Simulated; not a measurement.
Single-point calculation, with input and output: CH3AlClFO (charge +1)

System: CH3AlClFO, charge +1, multiplicity 2.
Method: BHLYP/6-31G*, UKS.

The geometry is that of the parent species in another charge or spin state. The geometry comes from this level: PBE0-D4/def2-TZVP.

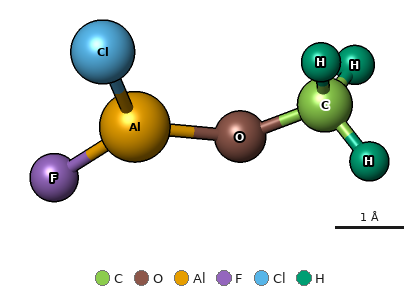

Fig. 1: The structure (ball-and-stick view, seen at a tilt). Sticks mark near contacts.

### Input
```yaml
basis:
  gaussian:
    orbitals: 6-31G_st_-spherical.json
crystal:
  periodic: [false, false, false]
  atoms:
    - {symbol: C, position_ang: [-0.623500, -0.334400, 1.085600]}
    - {symbol: O, position_ang: [0.309000, -0.603600, 0.074200]}
    - {symbol: Al, position_ang: [0.868700, 0.181400, -1.280700]}
    - {symbol: F, position_ang: [2.009500, -0.538900, -2.203500]}
    - {symbol: Cl, position_ang: [0.159600, 2.052200, -1.836800]}
    - {symbol: H, position_ang: [-0.125400, -0.347400, 2.059100]}
    - {symbol: H, position_ang: [-1.398200, -1.106400, 1.087900]}
    - {symbol: H, position_ang: [-1.107500, 0.640200, 0.958300]}
total_charge: 1
magnetization:
  spin_polarized: true
  initial_magnetization: 1
hamiltonian:
  xc: {name: BHLYP}
accuracy: high
output:
  orbitals: {seedname: orbitals}
```

Machine: 1 thread of Arm Neoverse V2, 24 GiB of memory available, shared host.

Launched with:
```bash
dft run job.yaml --threads 1 --pin off --max-ram 2610MiB --events-out events.jsonl --progress --plain --runs-dir runs
```

### Log
```
Functional definition: BHLYP
  name "BHLYP"
  parameter a = 0.5
  exchange = (1 - a)*b88_x + a*exact_x
  correlation = lyp_c
1819 factors; integrals over basis functions are off by at most 8.0e-9 eV
mean field evaluation 1: about -24946.5957 eV, gradient 5.6e1 eV
mean field evaluation 2: about -24916.8411 eV, gradient 1.0e2 eV
mean field evaluation 4: about -24957.4577 eV, gradient 2.1e1 eV
mean field evaluation 8: about -24959.5861 eV, gradient 2.7e0 eV
mean field evaluation 16: about -24959.7388 eV, gradient 1.7e-2 eV
mean field evaluation 32: about -24959.7389 eV, gradient 2.4e-4 eV
mean field -24959.73888846 eV, -917.2534858322 hartree, gradient 7.8e-8 eV, S^2 0.757245; 4 other end points of the search recorded, 0 dependent functions left out
reference -24959.73891638 eV, -917.2534868581 hartree; 28, 27 occupied and 56, 57 virtual orbitals, 1819 factors
Total energy: -24959.73891638 eV, -917.2534868581 hartree
```

### Key numbers

```tsv
quantity	value
outcome	converged
total energy	−917.253487 hartree
basis functions	84
⟨S²⟩	0.757
SCF solution under orbital rotations	stable
HOMO (either spin)	−15.56 eV
LUMO (either spin)	−12.16 eV
wall time	39 s
peak memory	0.46 GiB
```
